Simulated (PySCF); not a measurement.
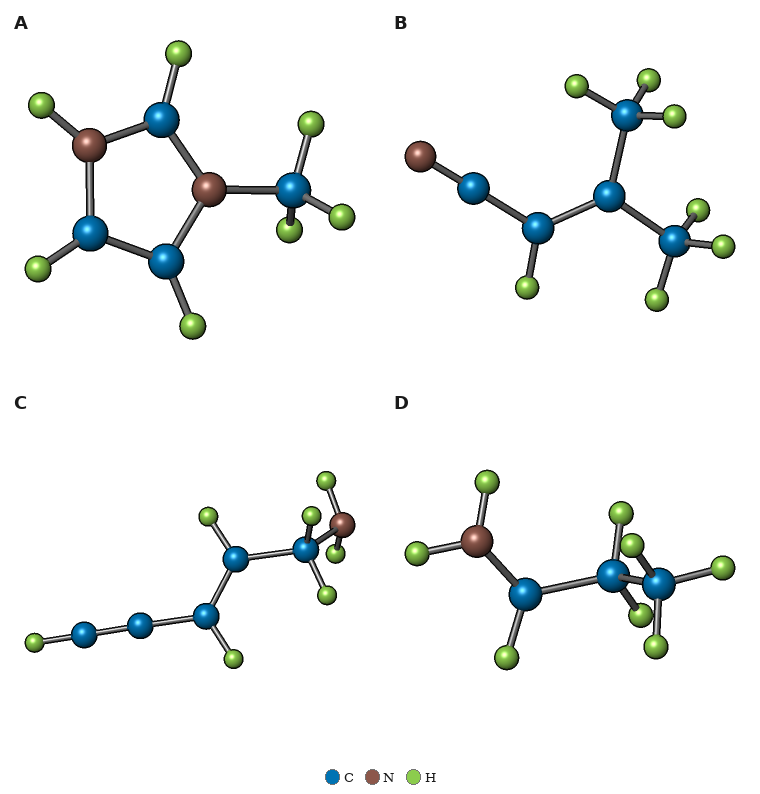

Figure drawn from computed geometries.

Question: Match each picture to its SMILES.
(1) CC(C)=CC#N
(2) CC[CH]N
(3) C#C/C=C/CN
(4) C[n+]1cc[nH]c1

Answer: A is (4), B is (1), C is (3), D is (2).

Timing: 4 timed runs behind this (inputs of 12 to 13 atoms) took 18 to 69 s of wall time each, on one thread (processor not recorded).
